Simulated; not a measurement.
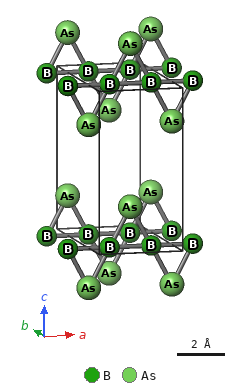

A crystal of BAs (a generated structure, set up in Cmme), before the relaxation. A ball-and-stick model of the conventional cell (2 times the calculation's cell), seen slightly off an axis. Lengths and directions refer to the drawn axes.

Method: DFT PBE, scalar-relativistic, plane waves, PAW.

Input
```yaml
crystal:
  lattice:
    - [1.8397140373, -3.5022122983, 0.0]
    - [1.8397140373, 3.5022122983, 0.0]
    - [0.0, 0.0, 7.0582445936]
  atoms:
    - { symbol: B, position: [0.0, 0.5, 0.0] }
    - { symbol: B, position: [0.5, 0.0, 0.0] }
    - { symbol: As, position: [0.25, 0.75, 0.2433909054] }
    - { symbol: As, position: [0.75, 0.25, 0.7566090946] }
basis:
  ecutwfc: 420
kpoints:
  mp_grid: { grid: [14, 14, 8] }
hamiltonian:
  xc: pbe
scf:
  occupations: { method: gaussian, width: 0.1 }
output:
  forces: true
  stress: true
  eigenvalues: true
  write_density: true
  write_potential: true
  elf: true
  volumetric_format: npy
relax:
  adjacent_minimum: "off"
  f_tol: 0.01
  max_steps: 80
  cell: { stress_tol: 0.05 }
```

Run as
```bash
dft run input.yaml --threads 1 --pin off --max-ram 2048MiB --backend cpu --events-out ev --progress --plain --runs-dir out
```

Q: What does the optimiser find from here?

A: The largest moves relative to the cell, 0.014 Å, are those of As3 and As4. As3 goes along −c. B stays in place. Cell: a 3.679 → 3.715 Å (+1.0 %), b 7.004 → 7.069 Å (+0.9 %), c 7.058 → 7.095 Å (+0.5 %). Volume +2.4 %. Near-neighbour distances that change, for instance: B1–B2 1.840 → 1.858 Å. The space group stays Cmme (No. 67). The energy falls by 0.8 meV per atom in 2 accepted moves (3 points after the start). The largest force component goes from 0.008 to 0.0082 eV/Å. Pressure: 0.43 GPa at the start and 0.01 GPa at the end. At 1 point the geometry stayed and the basis and grid were re-selected for the new cell (energy shift of 0.2 meV per atom at most each time). The run took 100 s on 1 thread of Intel(R) Xeon(R) Platinum 8375C CPU @ 2.90GHz (Ice Lake) (shared host), peak memory 0.76 GiB.

The structure at the end:

```
B As
1.0
     1.85768   -3.53458    0.00000
     1.85768    3.53458    0.00000
     0.00000    0.00000    7.09507
B As
2 2
Direct
  0.00000 0.50000 0.00000
  0.50000 0.00000 0.00000
  0.25000 0.75000 0.24148
  0.75000 0.25000 0.75852
```

After the run, drawn alike:

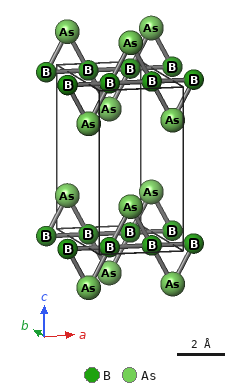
